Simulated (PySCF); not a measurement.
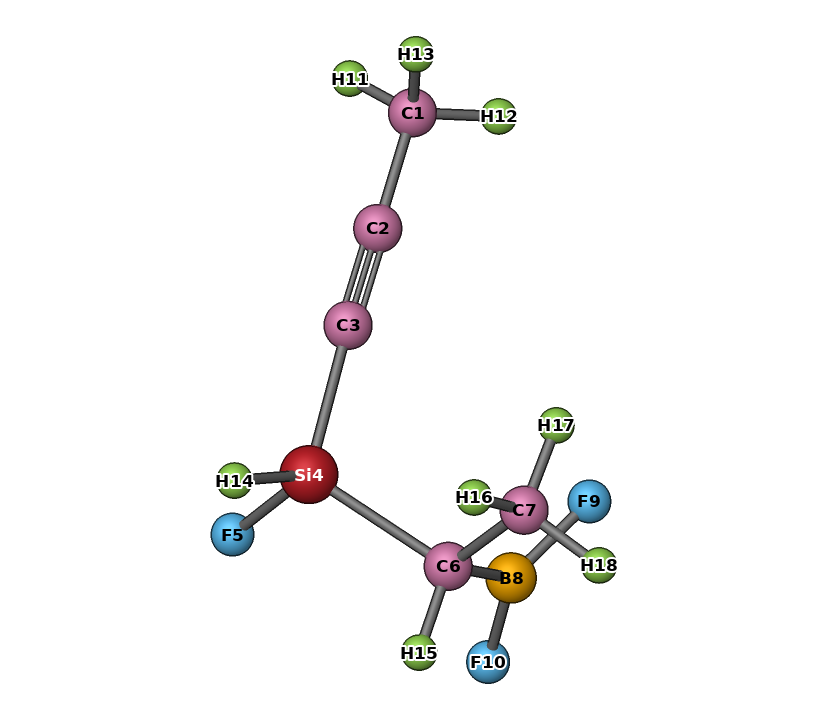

The questions are on isotropic NMR shieldings of the H atoms. The computed structure is the end point of a GFN2-xTB optimisation. No frequency run is at hand to confirm it as a minimum. Properties computed with GIAO PBE0/pcSseg-1 NMR shielding, non-relativistic, gas phase (PySCF 2.14.0).

List the isotropic NMR shieldings of the H atoms.

| atom | σ (ppm) |
| --- | --- |
| H11 | 29.54 |
| H12 | 29.53 |
| H13 | 29.62 |
| H14 | 26.61 |
| H15 | 30.58 |
| H16 | 30.91 |
| H17 | 30.41 |
| H18 | 30.43 |

The geometry is semi-empirical. Around B, Si such bond lengths and angles can be off by a tenth of an ångström or more and by several degrees, and values that hang on the shape move with them.

Run time: the PBE0/pcSseg-1 NMR shielding run behind this (18 atoms in its input) needed 84 s (wall time) on one thread of Arm Neoverse N1, with a peak memory of 1 GiB. The host was shared with other jobs, which can slow a run.
